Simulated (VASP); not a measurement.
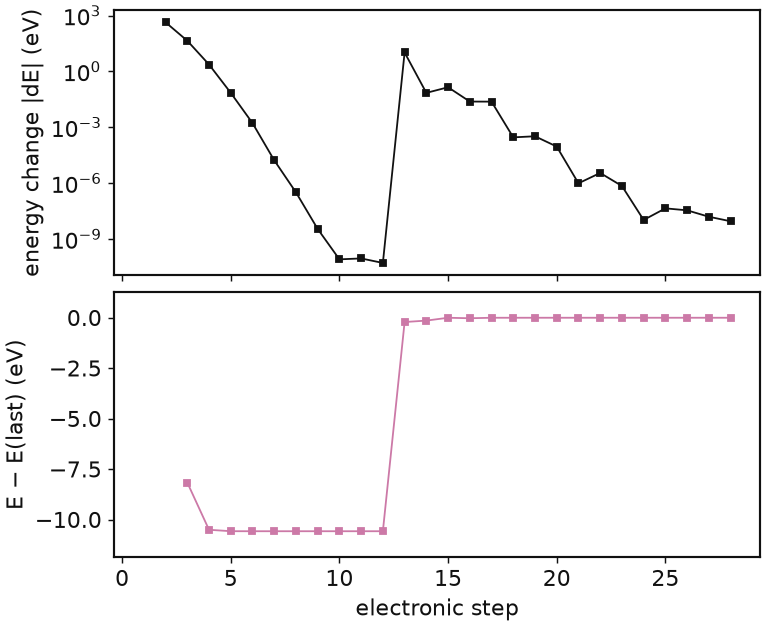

The plot shows the electronic steps of a calculation: energy change |dE|, free energy less its last value. The first two energies lie far off the scale and aren't drawn.

SrTiO$_{3}$ (5 atoms in the cell), run with VASP.

INCAR
```
ENCUT = 520.000000
SIGMA = 0.020000
GGA = PE
PREC = Accurate
IBRION = -1
ISIF = 2
ISMEAR = -1
NBANDS = 28
NSW = 0
LASPH = .TRUE.
LCHARG = .FALSE.
LWAVE = .FALSE.
LREAL = .FALSE.
EDIFF = 1e-08
NELMDL = -12
NELM = 89
```

KPOINTS
```
KPOINTS created by Atomic Simulation Environment
0
Gamma
6 6 6
0 0 0
```

POSCAR
```
Sr Ti O
 1.0000000000000000
     3.9849885316000000    0.0000000000000000    0.0000000000000000
     0.0000000000000000    3.9849885316000000    0.0000000000000000
     0.0000000000000000    0.0000000000000000    3.9849885316000000
 Sr  Ti  O
   1   1   3
Cartesian
  0.0000000000000000  0.0000000000000000  0.0000000000000000
  1.9924942657999998  1.9924942657999998  1.9924942657999998
  1.9924942657999998  1.9924942657999998  0.0000000000000000
  1.9924942657999998  0.0000000000000000  1.9924942657999998
  0.0000000000000000  1.9924942657999998  1.9924942657999998
```

Question: Was self-consistency reached?

Answer: Converged, in 28 steps. The energy change falls unevenly and jumps up by a factor of two or more 4 times on the way down, most sharply at step 13 (by about 11 orders of magnitude). The jump at step 13 comes where the charge density, held fixed for the first 12 steps, starts to be updated.

Question: What is the energy change at the start and at the end?

Answer: It starts near 400 and ends near 9 × 10⁻⁹ eV.

Run time: the VASP run behind this (5 atoms in its input) took 61 s of wall time on one MPI rank of Intel Xeon Platinum 8488C. Command: `mpirun -np 1 vasp_std`. The host was shared with other jobs, which can slow a run.
